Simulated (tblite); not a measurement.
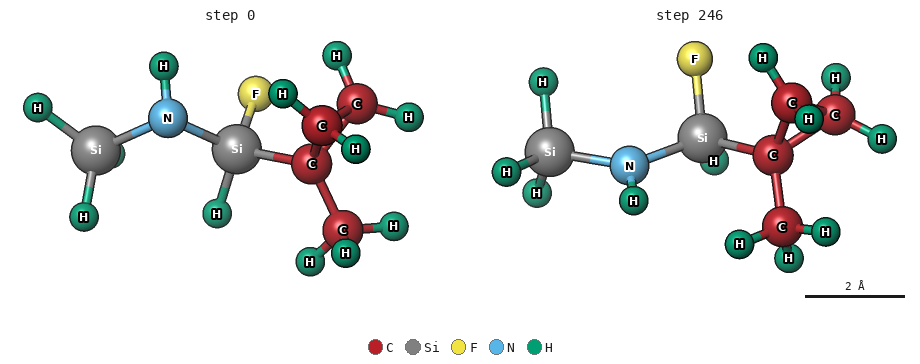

The structure of C₄H₁₂FNSi₂ before (left) and after (right) a relaxation, at one scale.

A ball-and-stick model, seen at a tilt.

All numbers below come from GFN2-xTB geometry optimisation, gas phase (tblite). 

### Summarise the run.

The energy falls by 1.023 eV in 246 geometry steps. The largest move after the best rigid fit is that of an H atom, 2.75 Å. Largest moves by element: H 2.75 Å, F 1.17 Å, N 1.03 Å, C 0.67 Å, Si 0.30 Å. Among the contacts that change: N–Si 1.800 → 1.738 Å, N–Si 1.777 → 1.719 Å, F–Si 1.666 → 1.615 Å, H–N 1.054 → 1.006 Å. Bond angles that change, for instance: Si–N–Si 105.6° → 127.7°, F–Si–H 112.6° → 102.8°, Si–N–H 105.6° → 115.3°. Among other motions, torsion angles change about C–Si by about 75°, C–C by about 65°.

The GFN2-xTB geometry optimisation behind this (20 atoms in its input) took 3.5 s (wall time) on one thread of Arm Neoverse N1, with a peak memory of 0.18 GiB. The host was shared, so the time is rough.
